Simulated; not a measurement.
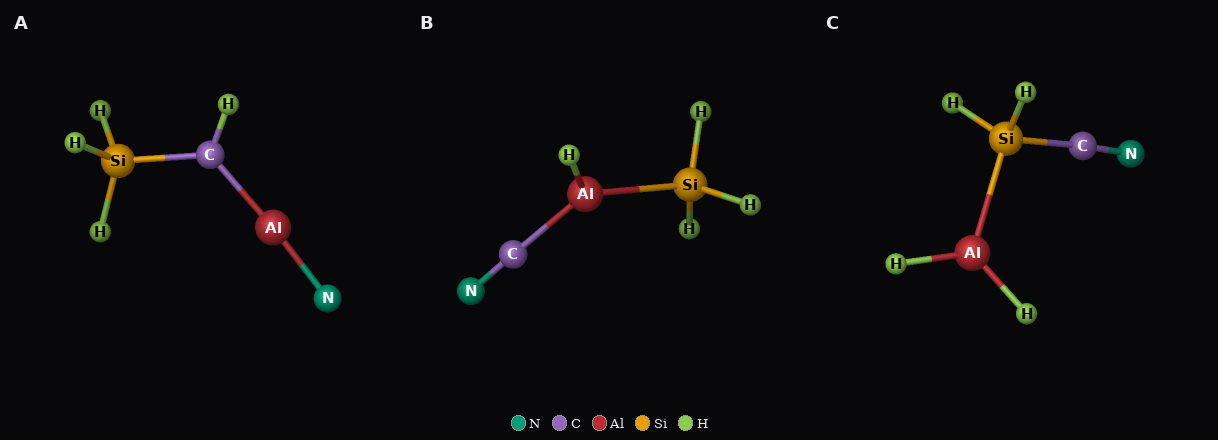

3 stationary structures of one formula. Geometries: PBE-D4/def2-SVP. Electronic energies: PBE-D4/def2-SVP, without zero-point energy. No frequency run is at hand to confirm each as a minimum. Each is one conformer, not always the lowest.

Which structure is the most stable?

B is lowest (Cs); C lies 32.4 kJ/mol above it (C1), A lies 462.0 kJ/mol above it (Cs).

Run times: 3 timed runs behind this (inputs of 8 atoms) took 13 to 39 s of wall time each, on 2 threads of Arm Neoverse V1. The hosts were shared, and the program was a development build.
